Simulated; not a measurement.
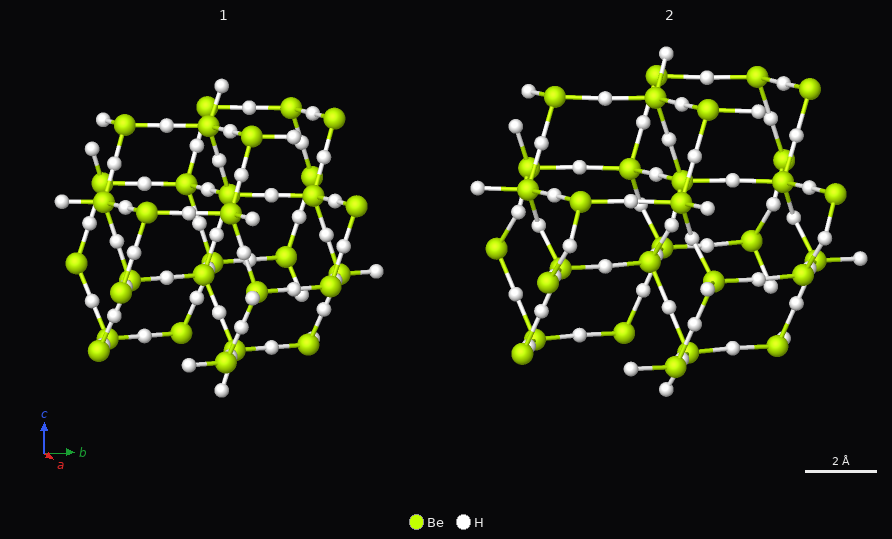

Two geometries of a crystal of BeH$_{2}$ (a generated structure, set up in Ccce) (coarse preliminary run), drawn at one scale. One is the start of a relaxation, the other its converged end. A ball-and-stick model of the atoms within 5.0 Å of the atom that moves most (axes of the conventional cell (2 times the calculation's cell) (origin shifted)), seen slightly off an axis. Lengths and directions refer to the drawn axes.

Computed with an electronic-structure code, DFT PBE, scalar-relativistic, plane waves, PAW. (plane-wave cutoff 420 eV; k-point mesh 4 × 4 × 2; occupations gaussian; smearing width 0.1 eV; no spin polarisation; cell and atoms relaxed; force threshold 0.04 eV/Å; at most 70 steps)

Question: Which geometry has the lower energy?

Answer: Structure 2 is the relaxed one. The largest moves relative to the cell, 0.76 Å, are those of H atoms. By element the largest moves are H 0.76 Å, Be 0.11 Å. The drawn cell changes as follows: a 6.016 → 6.951 Å (+15.5 %), b 6.086 → 7.405 Å (+21.7 %), c 8.729 → 9.629 Å (+10.3 %); the volume changes by +55.1 %. Near-neighbour distances that change, for instance: Be–H 1.198 → 1.445 Å, Be–H 1.164 → 1.404 Å, Be–H 1.219 → 1.431 Å. Among the angles between lasting bonds that change: Be–H–Be 180.0° → 117.8°, H–Be–H 84.4° → 112.8°, H–Be–H 138.6° → 117.4°. The space group stays Ccce (No. 68). The energy falls by 551 meV per atom in 7 accepted moves (9 points after the start). Largest force component: 2 eV/Å at the start, 0.024 eV/Å at the end. The pressure goes from 44.16 to 0.00 GPa. At 2 points the geometry stayed and the basis and grid were re-selected for the new cell (energy shift of 11.1 meV per atom at most each time).

The PBE cell relaxation behind this (24 atoms in its input) took 74 s of wall time on one thread of Arm Neoverse V1, with a peak memory of 0.47 GiB. Launch command: `dft run input.yaml --threads 1 --pin off --max-ram 2560MiB --backend cpu --events-out ev --progress --plain --runs-dir out`. The host was shared, so the time is rough. The program was a development build.
